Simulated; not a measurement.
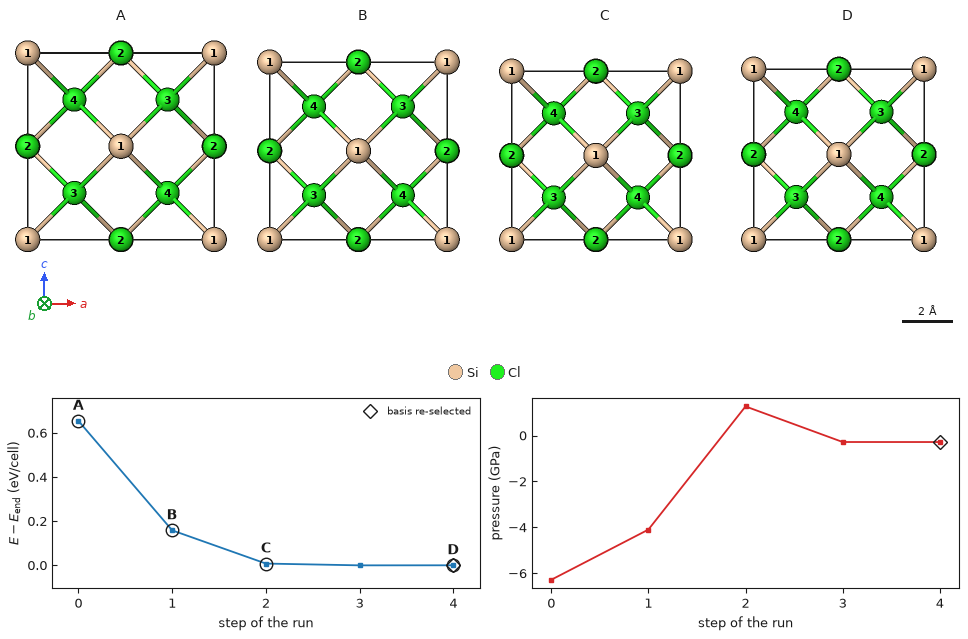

Frames of a relaxation of crystalline SiCl$_{3}$ (built on the BiF3 (D0_3)_225 type) (coarse preliminary run), marked on the history of the run. Style: ball-and-stick. Shown: the conventional cell (4 times the calculation's cell), along the b axis. Lengths and directions refer to the drawn axes.

Case: BiF3 (D0_3) type (Fm-3m, No. 225).

The calculation used DFT PBE, scalar-relativistic, plane waves, PAW.

Input
```yaml
crystal:
  lattice:
    - [0.0, 3.7535668452, 3.7535668452]
    - [3.7535668452, 0.0, 3.7535668452]
    - [3.7535668452, 3.7535668452, 0.0]
  atoms:
    - { symbol: Si, position: [0.0, 0.0, 0.0] }
    - { symbol: Cl, position: [0.5, 0.5, 0.5] }
    - { symbol: Cl, position: [0.25, 0.25, 0.25] }
    - { symbol: Cl, position: [0.75, 0.75, 0.75] }
basis:
  ecutwfc: 420
kpoints:
  mp_grid: { grid: [4, 4, 4] }
hamiltonian:
  xc: pbe
scf:
  occupations: { method: gaussian, width: 0.1 }
  lower_state_search: "off"
output:
  forces: true
  stress: true
  eigenvalues: true
relax:
  adjacent_minimum: "off"
  f_tol: 0.04
  max_steps: 70
  cell: { stress_tol: 0.4 }
```

Run as
```bash
dft run input.yaml --threads 1 --pin off --max-ram 2560MiB --backend cpu --events-out ev --progress --plain --runs-dir out
```

Q: Describe the path.

A: The atoms keep their places relative to the cell (all moves are under 0.005 Å). Cell: a = b = c 7.507 → 6.855 Å (−8.7 %). Volume −23.9 %. Among the contacts that change: Si1–Cl3 3.251 → 2.968 Å. The space group stays Fm-3m (No. 225). The energy falls by 0.655 eV per cell of the calculation in 3 accepted moves (4 points after the start). All forces vanish by symmetry, so only the cell relaxes. The pressure goes from −6.28 to −0.28 GPa. At 1 point the geometry stayed and the basis and grid were re-selected for the new cell (energy shift of 0.3 meV per cell of the calculation at most each time). From step 0 to 1: volume −13.9 %, energy −0.496 eV per cell of the calculation. From step 1 to 2: volume −14.6 %, energy −0.151 eV per cell of the calculation. From step 2 to 4: volume +3.6 %, energy −7.8 meV per cell of the calculation.

```tsv
step	E − E(0), meV/atom	pressure, GPa	volume, Å³/atom	note
0	0.00	-6.28	26.443	
1	-124.04	-4.10	22.761	
2	-161.70	1.27	19.438	
3	-163.72	-0.28	20.132	
4	-163.66	-0.28	20.132	same geometry, new basis
```

Limits of the set-up: an odd number of electrons was run without spin polarisation, which fails if the electron would localise.

The PBE cell relaxation behind this (4 atoms in its input) needed 3.4 s of wall time on one thread of Intel Xeon 6975P-C (Granite Rapids), with a peak memory of 0.38 GiB. The host was shared, so the time is rough. The program was a development build.
